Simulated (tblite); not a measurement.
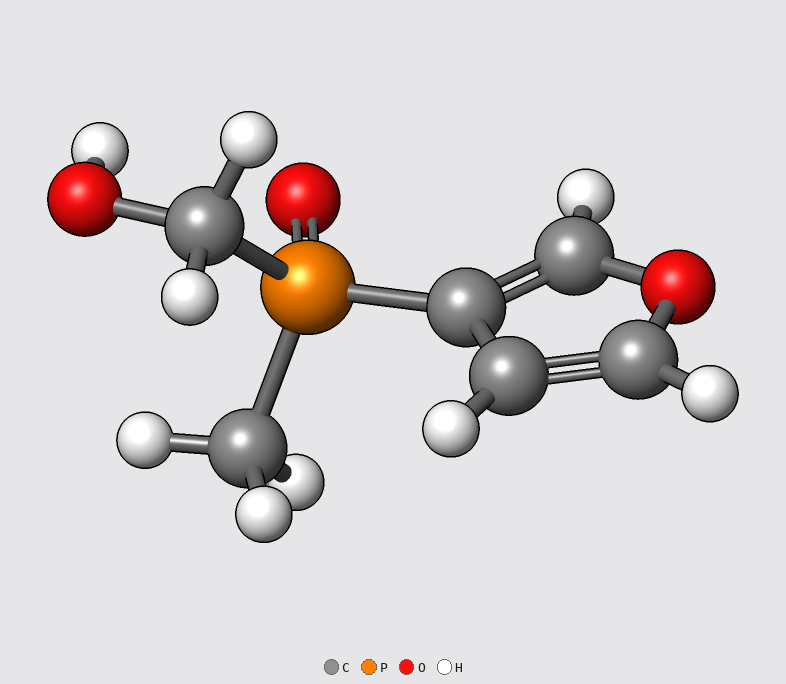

Source: calculation with tblite.

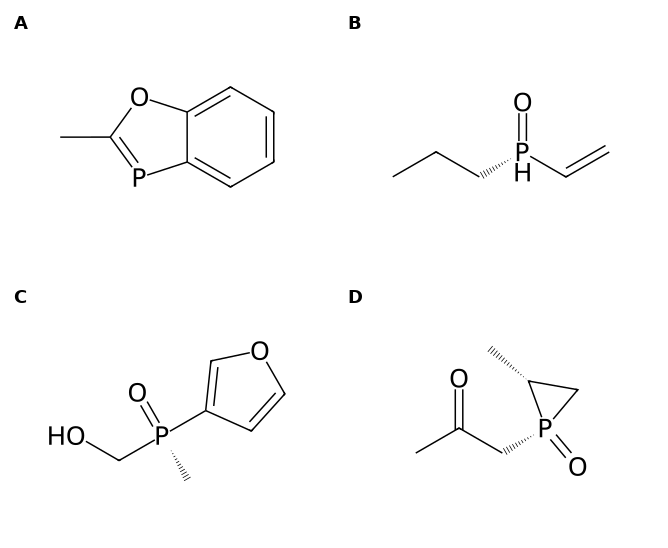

The first picture shows one of the molecules drawn in the second. Which?

Answer. C, `C[P@@](=O)(CO)c1ccoc1`.

Timing: 4 timed runs behind this (inputs of 17 to 20 atoms) took 0.57 to 0.81 s of wall time each, on one thread of Arm Neoverse V1 or Arm Neoverse V2. The hosts were shared with other jobs, which can slow a run.
